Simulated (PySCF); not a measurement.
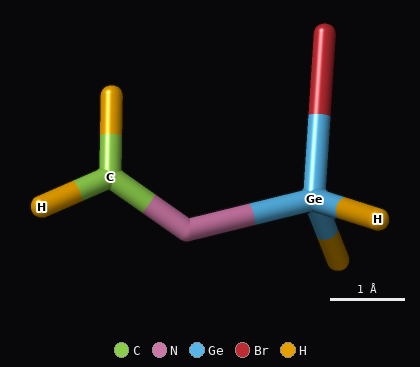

The structure as given in the input (stick view, seen at a tilt). Sticks mark near contacts.

Geometry relaxation, with input and output: CH4BrGeN

System: CH4BrGeN, SMILES C=[N][GeH2][Br].
Method: PBE0-D3(BJ)/def2-SVP geometry optimisation, gas phase (PySCF 2.14.0).

### Input
```
{"job": {"xc": "PBE0", "basis": "def2-SVP", "d3": "d3bj", "grid": 1, "shake": 0.01, "kind": "geom"}, "charge": 0, "multiplicity": 1}
C      1.535960    -0.171780     0.456380
N      0.400110    -0.731010     0.432360
Ge    -1.209480    -0.133480    -0.226420
Br    -0.974890     1.976510    -1.100400
H      1.700730     0.852570     0.046490
H      2.367250    -0.652250     0.884480
H     -1.612550    -1.072910    -1.306220
H     -2.151990    -0.086800     0.916350
```

The first line tells a small driver script what to run in PySCF; the rest is the geometry in Å.

Launched with:
```bash
OMP_NUM_THREADS=1 python <driver script> task.json out
```

### Output
```
step   0  E = -4745.12679544  max force = 0.045993
step   1  E = -4745.13105964  max force = 0.017809
step   2  E = -4745.13147889  max force = 0.005123
step   3  E = -4745.13165163  max force = 0.004718
step   4  E = -4745.13181048  max force = 0.000669
step   5  E = -4745.13181820  max force = 0.000352
optimisation converged
```

### Trajectory as extended XYZ (Å, eV, eV/Å), 6 frames, from step=0 to step=5
```
8
Properties=species:S:1:pos:R:3:forces:R:3 step=0 energy=-129121.47695
C     1.5360   -0.1718    0.4564   -2.3651   1.3347  -1.0890
N     0.4001   -0.7310    0.4324    0.3755  -0.3302   0.2046
Ge   -1.2095   -0.1335   -0.2264    1.2145   0.1223   0.1484
Br   -0.9749    1.9765   -1.1004   -0.0513   0.4470  -0.2112
H     1.7007    0.8526    0.0465    0.1362  -0.1440   0.0622
H     2.3672   -0.6522    0.8845    1.5861  -1.0072   0.8190
H    -1.6125   -1.0729   -1.3062   -0.2537  -0.5019  -0.6615
H    -2.1520   -0.0868    0.9163   -0.6422   0.0792   0.7275
8
Properties=species:S:1:pos:R:3:forces:R:3 step=1 energy=-129121.59298
C     1.3328   -0.0297    0.4398    0.9158  -0.3174   0.3496
N     0.3040   -0.7505    0.4189   -0.6166  -0.0477  -0.1516
Ge   -1.3183   -0.1910   -0.2729   -0.2581  -0.1453   0.0607
Br   -1.1682    1.9546   -1.1828   -0.0108  -0.1007   0.0579
H     1.4178    0.9994    0.0413   -0.0608   0.0766  -0.0389
H     2.2620   -0.4648    0.8969   -0.3440   0.3520  -0.2412
H    -1.7453   -1.1594   -1.4082    0.1244   0.2078   0.2476
H    -2.3454   -0.1313    0.8931    0.2500  -0.0255  -0.2841
8
Properties=species:S:1:pos:R:3:forces:R:3 step=2 energy=-129121.60439
C     1.3394   -0.0443    0.4400   -0.1799   0.1567  -0.1230
N     0.2983   -0.7584    0.4242    0.0442  -0.1546   0.1073
Ge   -1.3164   -0.1935   -0.2648    0.0132  -0.0601   0.0348
Br   -1.1563    1.9491   -1.1603   -0.0107   0.0019   0.0107
H     1.3529    0.9802    0.0147    0.2634   0.0529   0.0599
H     2.2832   -0.4217    0.8855   -0.1665   0.0103  -0.0774
H    -1.7267   -1.1451   -1.3926    0.0185  -0.0003  -0.0087
H    -2.3351   -0.1390    0.8793    0.0178  -0.0068  -0.0037
8
Properties=species:S:1:pos:R:3:forces:R:3 step=3 energy=-129121.60909
C     1.3363   -0.0263    0.4286   -0.1809  -0.1278  -0.0172
N     0.2942   -0.7447    0.4235    0.2426   0.2338   0.0023
Ge   -1.3258   -0.2018   -0.2590    0.1075   0.0624  -0.0202
Br   -1.1937    1.9390   -1.1544   -0.0153   0.0420  -0.0038
H     1.4204    1.0023    0.0178   -0.1442  -0.0322  -0.0222
H     2.2616   -0.4266    0.8710    0.1305  -0.0772   0.0577
H    -1.7171   -1.1549   -1.3803   -0.0349  -0.0981  -0.1282
H    -2.3365   -0.1597    0.8790   -0.1053  -0.0028   0.1317
8
Properties=species:S:1:pos:R:3:forces:R:3 step=4 energy=-129121.61341
C     1.3390   -0.0244    0.4288    0.0344  -0.0282  -0.0165
N     0.3010   -0.7424    0.4264   -0.0205   0.0280   0.0004
Ge   -1.3223   -0.2027   -0.2575   -0.0095  -0.0155   0.0043
Br   -1.1985    1.9424   -1.1525   -0.0098  -0.0025   0.0164
H     1.4005    1.0025    0.0127   -0.0200   0.0093  -0.0004
H     2.2727   -0.4237    0.8661    0.0051   0.0130  -0.0021
H    -1.7145   -1.1615   -1.3868    0.0108   0.0087   0.0040
H    -2.3386   -0.1628    0.8889    0.0095  -0.0127  -0.0063
8
Properties=species:S:1:pos:R:3:forces:R:3 step=5 energy=-129121.61362
C     1.3420   -0.0189    0.4209    0.0052   0.0170  -0.0079
N     0.3055   -0.7388    0.4272   -0.0181  -0.0052   0.0121
Ge   -1.3221   -0.2082   -0.2520   -0.0057  -0.0146  -0.0033
Br   -1.2135    1.9405   -1.1398   -0.0084  -0.0028   0.0162
H     1.3939    1.0062   -0.0010    0.0060   0.0088   0.0006
H     2.2784   -0.4096    0.8599    0.0059   0.0036  -0.0155
H    -1.7075   -1.1660   -1.3843    0.0048   0.0072   0.0026
H    -2.3373   -0.1779    0.8953    0.0102  -0.0140  -0.0049
```

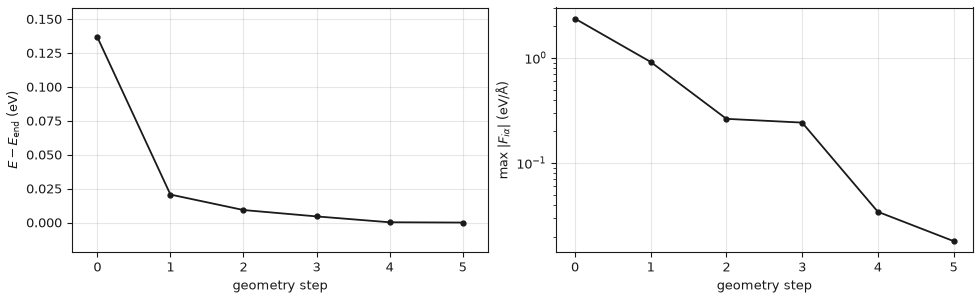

Progress of the relaxation, step by step (steps are counted from 0).

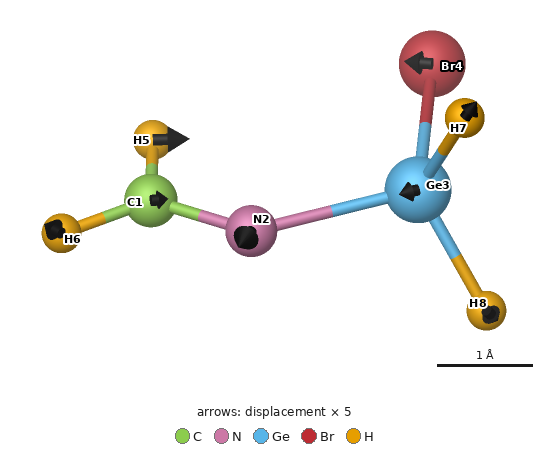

The starting structure with the displacements as black arrows, magnified 5 times (ball-and-stick view, seen at a tilt). The two geometries are laid on each other by the best rigid fit. Over 5 geometry steps the energy falls by 0.137 eV. Largest force component: 2.4 eV/Å at the start, 0.018 eV/Å at the end. H5 moves most after the best rigid fit: 0.078 Å. By element the largest moves are H 0.078 Å, N 0.077 Å, Br 0.062 Å, Ge 0.044 Å, C 0.038 Å. Among the contacts that change: C1–H6 1.051 → 1.106 Å, Ge3–H8 1.482 → 1.532 Å, Ge3–H7 1.487 → 1.532 Å, Ge3–Br4 2.296 → 2.327 Å. Among the angles that change: C1–N2–Ge3 130.4° → 124.0°, N2–C1–H5 122.1° → 124.6°. (Atoms are counted from 1 in the order of the input.)

### Results in brief

```tsv
quantity	value
outcome	converged
total energy	−4745.131818 hartree
dipole moment	0.87 D
point group	Cs
hardware	1 CPU thread, shared host
wall time	34 s
peak memory	0.45 GiB
```

Hardware used: one thread of AMD EPYC 7R43. The machine was shared with other jobs.
